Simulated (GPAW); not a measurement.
## 1T-SbSeBr monolayer: dipole along the normal against field, fitted and tested on a withheld row

System: 1T-SbSeBr monolayer, 1 Br, 1 Sb and 1 Se in the cell. Cell as run: a = 4.074, b = 4.074, c = 19.418 Å, angles 90.0, 90.0, 120.0°, 3 atoms. From the study “1T-SbSeBr monolayer in an electric field”.

Method: GPAW, PAW setups; layer in a repeated cell with vacuum, relaxation of atoms and in-plane cell; induced dipole against applied field (GPAW 26.7.0). Settings shared by all rows: cutoff 400 eV. The levels nearest the Fermi level on the mesh lie 1.19 eV apart, so the slab is gapped there: the smearing puts the Fermi level inside the gap, and from either face the ionisation energy is the work function plus 0.64 eV. Both are Kohn-Sham levels on the mesh, and semilocal gaps are too small, so the affinity tends to come out too large and the ionisation energy too small. The relaxation of atoms and cell ran in a fully periodic cell without the dipole layer, so the atoms of this polar layer felt a small spurious field. The layer's cell and atoms come from the relaxation; spin-orbit coupling and temperature are left out.

Computed values, one withheld:

```csv
field (V/Å),dipole along the normal (e·Å)
-0.2,-0.0454
-0.1,?
-0.05,0.0177
0,0.0388
0.05,0.0596
0.1,0.0806
0.2,0.1225
0.3,0.1645
```

Q: Choose a law, fit it, and give the withheld dipole along the normal (field = -0.1 V/Å).

**Law.** In a weak field the induced dipole is proportional to the field, so the points should lie on a straight line whose intercept is the permanent dipole. In symbols, p = c0 + c1 F, with dipole along the normal in e·Å.

**Fit.** Least squares on 7 rows: the means are 0.0571429 for F and 0.0626143 for the value; the sums about the means are Sxx = 0.162143 and Sxy = 0.0680393. So c1 = Sxy/Sxx = 0.419626 and c0 = 0.0626143 − c1 × 0.0571429 = 0.038636.

```csv
field (V/Å),computed,fit,computed − fit
-0.2,-0.0454,-0.04529,-0.00011
-0.05,0.0177,0.01765,0.00005
0,0.0388,0.03864,0.00016
0.05,0.0596,0.05962,-0.00002
0.1,0.0806,0.08060,0.00000
0.2,0.1225,0.12256,-0.00006
0.3,0.1645,0.16452,-0.00002
```

The slope, 0.42 e Å²/V, is the response of the cell; times 14.40 eV Å it is a polarisability volume α of 6.04 Å³. Over the cell's area of 14.37 Å², 4πα/A = 5.28 Å, which in a slab model is d (1 − 1/ε).

**Prediction.** At field = -0.1 V/Å the law predicts -0.00333 e·Å. The computed value is -0.0033 e·Å, within one unit of its last digit of the prediction. The row lies between fitted rows, so this is an interpolation. The miss is of the size of the rounding of the printed values.

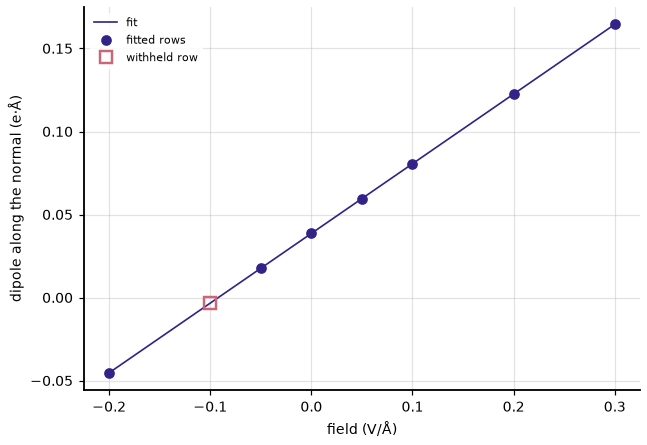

The rows, the fitted law and the withheld row.

Measured cost of this study's runs, whether or not they are used above (GPAW, whole script, PBE, SbSeBr, 3 atoms, k-mesh 9×9, cutoff 400 eV): 8 runs, 15 to 38 s each, on 1 thread of Intel Xeon Platinum 8375C at 2.90GHz (Ice Lake), shared host.

[Logs are printed without paths, hosts, clocks, repeated set-up lines and the standing remarks that a program may print on its own settings, such as how far it seeks lower states.]

[Hosts, paths, dates, database ids (printed as entryN), source tags and the programs' standing remarks are cut or masked in the printed files.]
